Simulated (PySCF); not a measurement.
Frequency calculation of AlH3

System: AlH3.
Method: RKS PBE0-D4/def2-TZVP, density fitting (PySCF 2.14.0).

The geometry comes from this level: PBE0-D4/def2-TZVP.

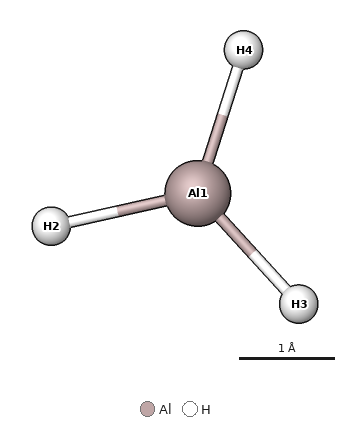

**Figure 1.** The structure as given in the input (ball-and-stick view, seen on its broad side; atoms are numbered from 1 in the order of the input). Sticks mark near contacts. Bond lengths as drawn: Al–H 1.59 Å.

Key numbers

- outcome: converged
- total energy: −6641.7450 eV
- hardware: 4 threads of Arm Neoverse V1, 23 GiB of memory available, shared host
- wall time: 7.3 s (CPU time 23 s)
- peak memory: 0.77 GiB

The input
```python
import json, numpy as np
from pyscf import gto, scf, dft, mp, cc
EV, BOHR = 27.211386245988, 0.529177210903
mol = gto.M(atom="""
Al -0.953245 -0.810047 -0.301407
H -0.814462 -1.374794 1.174024
H -0.102694 -1.448215 -1.478008
H -1.942573 0.392865 -0.600236
""", basis="def2-tzvp", charge=0, spin=0, max_memory=8670, verbose=0)
def mean_field(mol, dm=None):
    mf = dft.RKS(mol, xc="pbe0").density_fit()
    mf.conv_tol = 1e-9; mf.grids.level = 4
    mf.kernel(dm0=dm)
    if not mf.converged: mf = mf.newton().run(mf.mo_coeff, mf.mo_occ)
    assert mf.converged
    return mf
def d4(mol):
    from pyscf.dispersion.dftd4 import DFTD4Dispersion
    real = gto.M(atom=[(mol.atom_pure_symbol(i), mol.atom_coord(i)) for i in range(4)], unit='B', charge=mol.charge, spin=None, basis='def2-svp', verbose=0)
    r = DFTD4Dispersion(real, xc="pbe0", atm=True).get_dispersion(grad=True); return r["energy"], r["gradient"]
def energy_and_gradient(mol, dm=None):
    mf = mean_field(mol, dm); e, g = d4(mol)
    return mf, (mf.e_tot + e) * EV, (mf.nuc_grad_method().kernel()[:4] + g) * EV / BOHR
out = {}
from pyscf.hessian import thermo
mf = mean_field(mol); n = mol.natm; h = mf.Hessian().kernel(); x0 = mol.atom_coords()
for i in range(n):
    for a in range(3):
        g = []
        for s in (1, -1):
            x = x0.copy(); x[i, a] += s * 0.005; g.append(d4(mol.set_geom_(x, unit='B', inplace=False))[1])
        h[i, :, a, :] += (g[0] - g[1]) / 0.01
for i in range(n): h[i, i] -= h[i].sum(0)  # translational sum rule: the analytic Hessian lacks the grid's response
w = thermo.harmonic_analysis(mol, h, imaginary_freq=False)['freq_wavenumber']; r = w[w > 0] * 1.239842e-4; T = [298.15, 498.15, 698.15, 898.15]
print("Vibrations: " + " ".join(f"{a:.2f}" for a in w) + f" cm⁻¹, zero-point energy {r.sum() / 2:.6f} eV")
A = [r.sum() / 2 + 8.617333e-5 * t * np.log(1 - np.exp(-r / 8.617333e-5 / t)).sum() for t in T]
out.update(energy=(mf.e_tot + d4(mol)[0]) * EV, converged=True, hessian=(h.transpose(0, 2, 1, 3).reshape(3 * n, -1) * EV / BOHR**2).round(5).tolist(), temperatures=T, free_energy=A)
out['s2'] = mf.spin_square()[0]; out['nelec'] = mol.nelec
print(f"Total energy {out['energy']:.6f} eV, <S^2> {out['s2']:.4f}")
json.dump(out, open("out.json", "w"), default=float)
```

Run as:
```bash
OMP_NUM_THREADS=4 python run.py
```

What the program printed
```
Vibrations: 703.67 788.46 788.49 1924.44 1933.38 1933.40 cm⁻¹, zero-point energy 0.500391 eV
Total energy -6641.744964 eV, <S^2> 0.0000
```

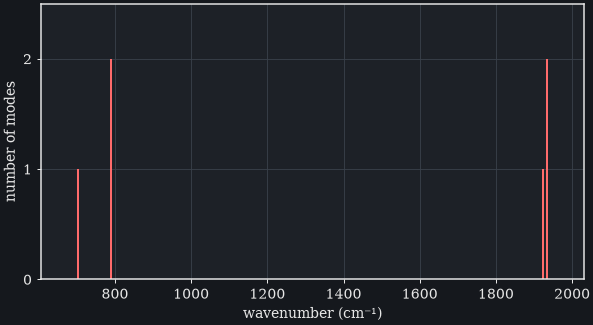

**Figure 2.** Harmonic vibrational wavenumbers from the force constants; neighbouring modes closer than 6 cm⁻¹ are counted in one stick. 6 modes from 704 to 1933 cm⁻¹, none imaginary.
